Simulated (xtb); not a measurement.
# C3H10NSi+ (SMILES [NH3+][SiH2]C1CC1) at GFN2-xTB

Aim: the energy change on altering one bond length of C3H10NSi+ at GFN2-xTB, from 2 runs. 

The calculation is run with xtb 6.7.1.

4 further runs of the same task are left out: 4 set aside as unsound or not needed.

## Step 1: The molecule

C3H10NSi+ has 15 atoms, charge +1, and is taken as a singlet. SMILES: `[NH3+][SiH2]C1CC1`. The shape is that of a GFN2-xTB optimisation. This is one conformer, not always the lowest.

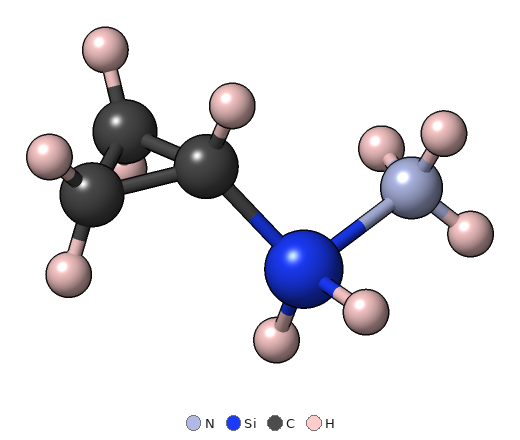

Viewed from a chosen angle; nitrogen light blue, silicon blue, carbon dark grey, hydrogen pink.

## Step 2: Energy and forces at GFN2-xTB

struc.xyz reads:

```xyz
15

N     -1.50968000     0.97370000     1.38246000
Si    -0.18241000     1.26023000    -0.02777000
C      0.78624000    -0.33316000     0.02989000
C      0.30121000    -1.56941000    -0.70791000
C      1.49278000    -0.84219000    -1.21131000
H     -1.06563000     0.86214000     2.29431000
H     -2.16138000     1.75526000     1.45444000
H     -2.05912000     0.13093000     1.20914000
H     -1.08828000     1.43416000    -1.15522000
H      0.46184000     2.45953000     0.48788000
H      1.32329000    -0.53535000     0.95242000
H     -0.61164000    -1.50937000    -1.28131000
H      0.44474000    -2.52311000    -0.22403000
H      1.40175000    -0.27636000    -2.12503000
H      2.46628000    -1.28700000    -1.07797000
```

Command:

```console
$ xtb struc.xyz --grad -c 1 > struc.out
```

The log of the run:

```text
* xtb version 6.7.1
[...]
          :  # basis functions                  36          :
[...]
          :  # electrons                        30          :
[...]
          :  Hamiltonian                  GFN2-xTB          :
[...]
          :  net charge                          1          :
          :  unpaired electrons                  0          :
[...]
   *** convergence criteria satisfied after 13 iterations ***
[...]
         ::                     SUMMARY                     ::
         :::::::::::::::::::::::::::::::::::::::::::::::::::::
         :: total energy             -15.736350361818 Eh    ::
         :: gradient norm              0.000472147619 Eh/a0 ::
         :: HOMO-LUMO gap              4.748994955929 eV    ::
         ::.................................................::
         :: SCC energy               -15.963779317664 Eh    ::
         :: -> isotropic ES            0.108523712393 Eh    ::
         :: -> anisotropic ES         -0.005107176667 Eh    ::
         :: -> anisotropic XC          0.004337522164 Eh    ::
         :: -> dispersion             -0.007214384973 Eh    ::
         :: repulsion energy           0.227428955846 Eh    ::
         :: add. restraining           0.000000000000 Eh    ::
         :: total charge               1.000000000000 e     ::
         :::::::::::::::::::::::::::::::::::::::::::::::::::::
[...]
        15        2.0000           -0.5674802             -15.4419 (HOMO)
        16                         -0.3929578             -10.6929 (LUMO)
[...]
     #   Z          covCN         q      C6AA      α(0)
     1   7 N        3.365    -0.311    27.994     7.858
     2  14 Si       3.518     0.522    99.402    19.257
     3   6 C        3.755    -0.125    22.951     6.831
     4   6 C        3.810    -0.065    21.734     6.636
     5   6 C        3.812    -0.061    21.656     6.624
     6   1 H        0.860     0.238     0.932     1.513
     7   1 H        0.860     0.237     0.935     1.515
     8   1 H        0.860     0.242     0.916     1.499
     9   1 H        0.920    -0.000     3.066     2.739
    10   1 H        0.920    -0.003     3.117     2.761
    11   1 H        0.925     0.077     2.009     2.217
    12   1 H        0.926     0.054     2.266     2.354
    13   1 H        0.926     0.071     2.070     2.250
    14   1 H        0.926     0.050     2.320     2.382
[...]
molecular dipole:
                 x           y           z       tot (Debye)
 q only:       -1.406       1.473       1.235
   full:       -1.626       1.425       1.507       6.698
molecular quadrupole (traceless):
[...]
          | TOTAL ENERGY              -15.736350361818 Eh   |
          | GRADIENT NORM               0.000472147619 Eh/α |
          | HOMO-LUMO GAP               4.748994955929 eV   |
           -------------------------------------------------
[...]
```

Standard error:

```text
normal termination of xtb
```

Wall time 0.046 s (1 thread of Intel Xeon Platinum 8259CL at 2.50GHz (Skylake/Cascade Lake), shared host).

## Step 3: The distorted shape, same level

start.xyz reads:

```xyz
15
start
N     -0.98831400     0.34844500     1.32487500
Si     0.33895600     0.63497500    -0.08535500
C      1.30760600    -0.95841500    -0.02769500
C      0.82257600    -2.19466500    -0.76549500
C      2.01414600    -1.46744500    -1.26889500
H     -0.54426400     0.23688500     2.23672500
H     -2.16138000     1.75526000     1.45444000
H     -1.53775400    -0.49432500     1.15155500
H     -0.56691400     0.80890500    -1.21280500
H      0.98320600     1.83427500     0.43029500
H      1.84465600    -1.16060500     0.89483500
H     -0.09027400    -2.13462500    -1.33889500
H      0.96610600    -3.14836500    -0.28161500
H      1.92311600    -0.90161500    -2.18261500
H      2.98764600    -1.91225500    -1.13555500
```

Command:

```console
$ xtb -c 1 --grad -- start.xyz > xtb.out 2> xtb.err
```

The log of the run, cut to the lines that bear on the results:

```text
* xtb version 6.7.1
[...]
          :  # basis functions                  36          :
[...]
          :  # electrons                        30          :
[...]
          :  Hamiltonian                  GFN2-xTB          :
[...]
          :  net charge                          1          :
          :  unpaired electrons                  0          :
[...]
   *** convergence criteria satisfied after 15 iterations ***
[...]
         ::                     SUMMARY                     ::
         :::::::::::::::::::::::::::::::::::::::::::::::::::::
         :: total energy             -15.623341966079 Eh    ::
         :: gradient norm              0.080003887679 Eh/a0 ::
         :: HOMO-LUMO gap              0.997545682180 eV    ::
         ::.................................................::
         :: SCC energy               -15.832842700184 Eh    ::
         :: -> isotropic ES            0.104492643531 Eh    ::
         :: -> anisotropic ES         -0.005798837485 Eh    ::
         :: -> anisotropic XC          0.009222727580 Eh    ::
         :: -> dispersion             -0.007327303619 Eh    ::
         :: repulsion energy           0.209500734105 Eh    ::
         :: add. restraining           0.000000000000 Eh    ::
         :: total charge               1.000000000010 e     ::
         :::::::::::::::::::::::::::::::::::::::::::::::::::::
[...]
        15        2.0000           -0.5686329             -15.4733 (HOMO)
        16                         -0.5319738             -14.4757 (LUMO)
[...]
molecular dipole:
                 x           y           z       tot (Debye)
 q only:       -0.642       0.561       1.084
   full:       -0.661       0.378       1.256       3.734
molecular quadrupole (traceless):
[...]
          | TOTAL ENERGY              -15.623341966079 Eh   |
          | GRADIENT NORM               0.080003887679 Eh/α |
          | HOMO-LUMO GAP               0.997545682180 eV   |
           -------------------------------------------------
[...]
```

Standard error:

```text
normal termination of xtb
```

Wall time 0.046 s (1 thread of Intel Xeon Platinum 8259CL at 2.50GHz (Skylake/Cascade Lake), shared host).

## Step 4: What came out

At GFN2-xTB:

| quantity | value |
| --- | --- |
| first shape: total energy | -15.73635 Eh |
| first shape: HOMO energy | -15.44 eV |
| first shape: LUMO energy | -10.69 eV |
| first shape: HOMO–LUMO gap | 4.75 eV |
| first shape: dispersion energy | -18.94 kJ/mol |
| first shape: largest force on an atom | 0.011 eV/Å |
| first shape: mean polarisability (D4 model) | 68.7 bohr³ |
| distorted shape: total energy | -15.62334 Eh |
| distorted shape: HOMO energy | -15.47 eV |
| distorted shape: LUMO energy | -14.48 eV |
| distorted shape: HOMO–LUMO gap | 1.00 eV |
| distorted shape: dispersion energy | -19.24 kJ/mol |
| distorted shape: largest force on an atom | 3.294 eV/Å |
| distorted shape: mean polarisability (D4 model) | 69.9 bohr³ |
| energy change with the N1–H7 bond stretched from 1.020 to 1.836 Å | 3.075 eV |

With the N1–H7 bond stretched from 1.020 to 1.836 Å the energy rises by 3.08 eV (71 kcal/mol). Mulliken charges (first shape) run from -0.31 on N1 to +0.52 on Si2.
